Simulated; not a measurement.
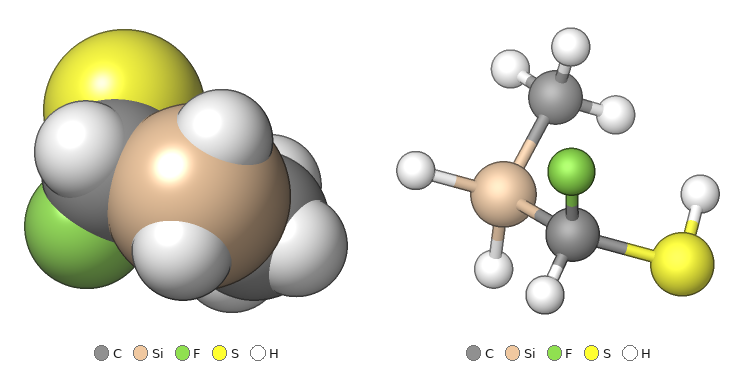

Two views of one molecule.

The geometry was computed by an optimisation with PBE0-D4/def2-TZVP.

Give the formula.

C2H7FSSi, 12 atoms: 2 carbon, 7 hydrogen, 1 fluorine, 1 sulfur and 1 silicon.

Describe its rings.

It has no ring.

The parts below concern this one geometry. Atoms keep their numbers from picture to picture.

### Shape

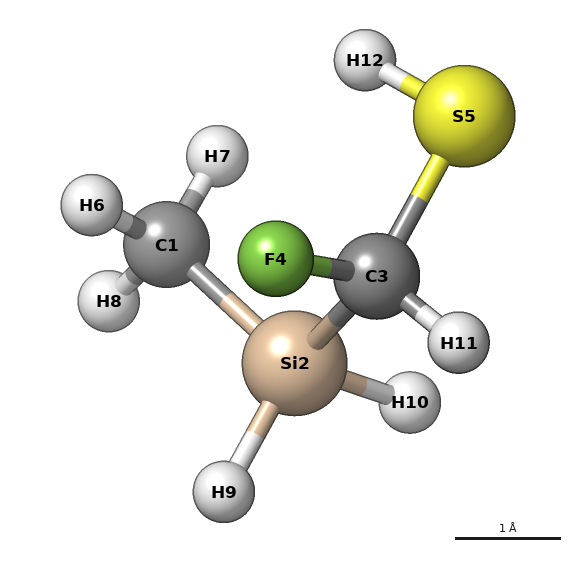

What are the angles C1–Si2–C3, C1–Si2–H10, Si2–C1–H6, Si2–C1–H7, Si2–C1–H8, Si2–C3–S5, Si2–C3–H11, C3–Si2–H9, C3–Si2–H10, C3–S5–H12, F4–C3–S5, S5–C3–H11?

```json
{"angle": "C1–Si2–C3", "degrees": "110.8"}
{"angle": "C1–Si2–H10", "degrees": "111.9"}
{"angle": "Si2–C1–H6", "degrees": "110.5"}
{"angle": "Si2–C1–H7", "degrees": "112.1"}
{"angle": "Si2–C1–H8", "degrees": "109.9"}
{"angle": "Si2–C3–S5", "degrees": "113.8"}
{"angle": "Si2–C3–H11", "degrees": "110.4"}
{"angle": "C3–Si2–H9", "degrees": "107.2"}
{"angle": "C3–Si2–H10", "degrees": "107.2"}
{"angle": "C3–S5–H12", "degrees": "97.6"}
{"angle": "F4–C3–S5", "degrees": "111.8"}
{"angle": "S5–C3–H11", "degrees": "104.0"}
```

### Levels of theory compared

Program: an electronic-structure code.

Tabulate HOMO–LUMO gap (eV) at these levels: B3LYP-D4/def2-TZVPP; B97M-V/def2-TZVPP; BHLYP-D4/def2-TZVPP; BLYP-D4/def2-TZVPP; CAM-B3LYP-D4/def2-TZVPP; PBE-D4/def2-TZVPP; PBE0-D4/def2-QZVPP; r2SCANh-D4/def2-TZVPP; ωB97M-V/def2-SVP; ωB97M-V/def2-TZVPP.

| level | HOMO–LUMO gap (eV) |
| --- | --- |
| B3LYP-D4/def2-TZVPP | 7.18 |
| B97M-V/def2-TZVPP | 6.06 |
| BHLYP-D4/def2-TZVPP | 9.63 |
| BLYP-D4/def2-TZVPP | 5.44 |
| CAM-B3LYP-D4/def2-TZVPP | 10.00 |
| PBE-D4/def2-TZVPP | 5.49 |
| PBE0-D4/def2-QZVPP | 7.52 |
| r2SCANh-D4/def2-TZVPP | 6.88 |
| ωB97M-V/def2-SVP | 12.11 |
| ωB97M-V/def2-TZVPP | 11.57 |

### Dipole moment

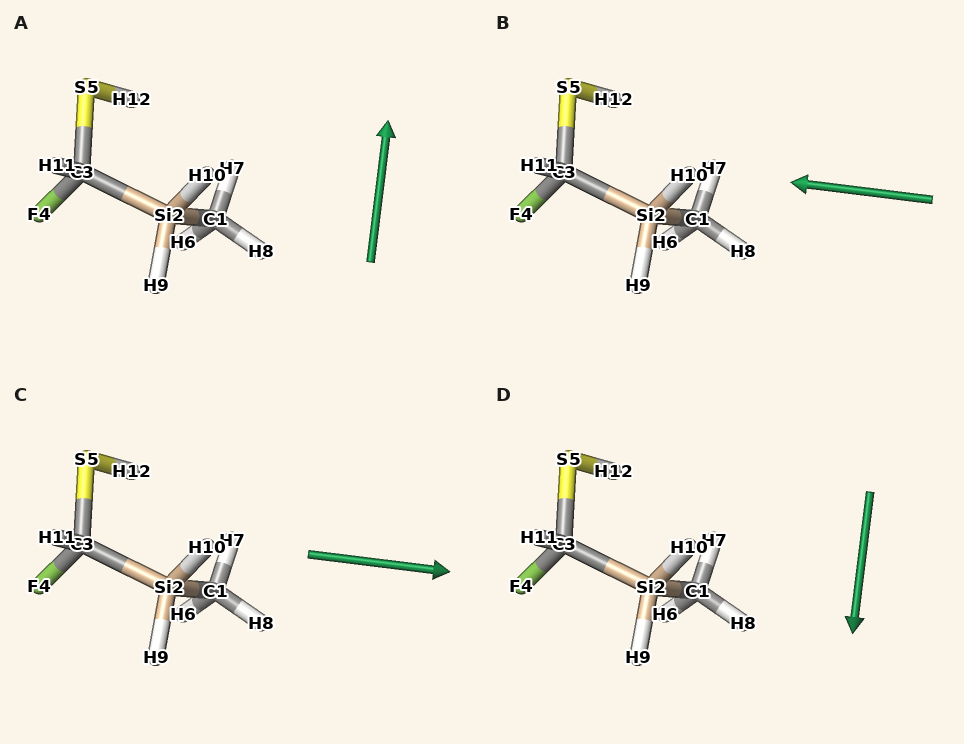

The same molecule four times, each with an arrow. Properties computed with RKS r2SCAN-D4/def2-TZVPP.

Which arrow points along the dipole moment, from the negative to the positive end?

C. The dipole moment is 1.76 D; it points from the side of F4 to the side of H8 (the outermost atoms at the two ends).

### Vibrations

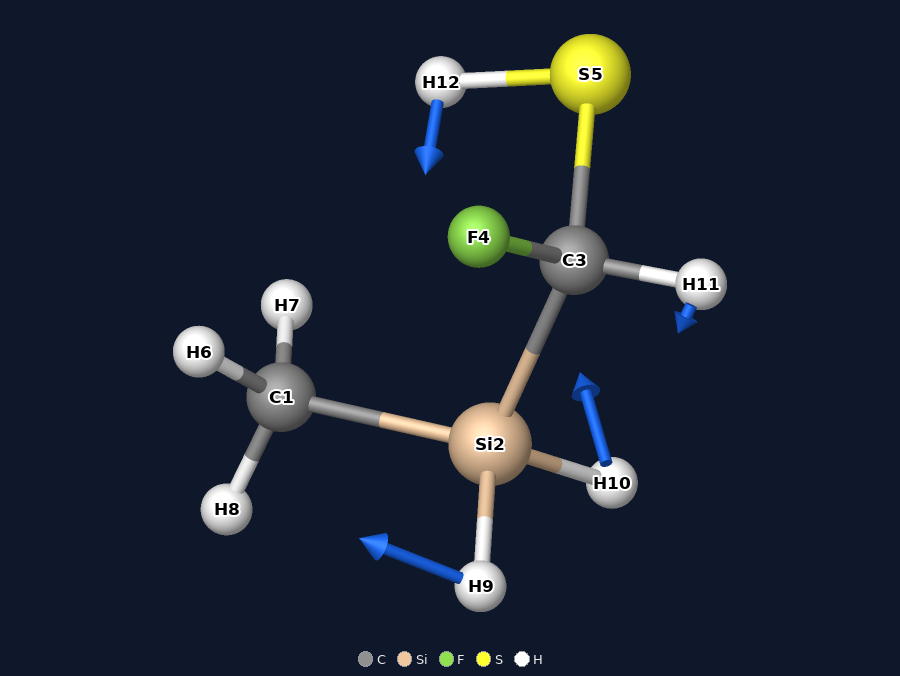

The arrows show one normal mode. Harmonic vibrations computed with RKS PBE0-D4/def2-TZVP at a stationary point of the same level.

What kind of motion is it?

Mostly angle bending.

At what wavenumber does it lie?

945 cm⁻¹; it is mode 17 of 30 counted from the lowest.

Timing: 13 timed runs behind this (inputs of 12 atoms) took 1.7 s to 3.7 min of wall time each (median 6.5 s), on 4 threads of Intel Xeon Platinum 8559C (where recorded). For example: PBE-D4/def2-TZVPP single point, 1.7 s; BLYP-D4/def2-TZVPP single point, 3.1 s; CAM-B3LYP-D4/def2-TZVPP single point, 5.5 s; wB97M-V/def2-TZVPP single point, 7 s; PBE0-D4/def2-QZVPP single point, 13 s; PBE0-D4/def2-TZVP vibrational analysis, 3.7 min. The times give a sense of scale, and aren't a controlled comparison. Some hosts were shared with other jobs. The program was a development build.
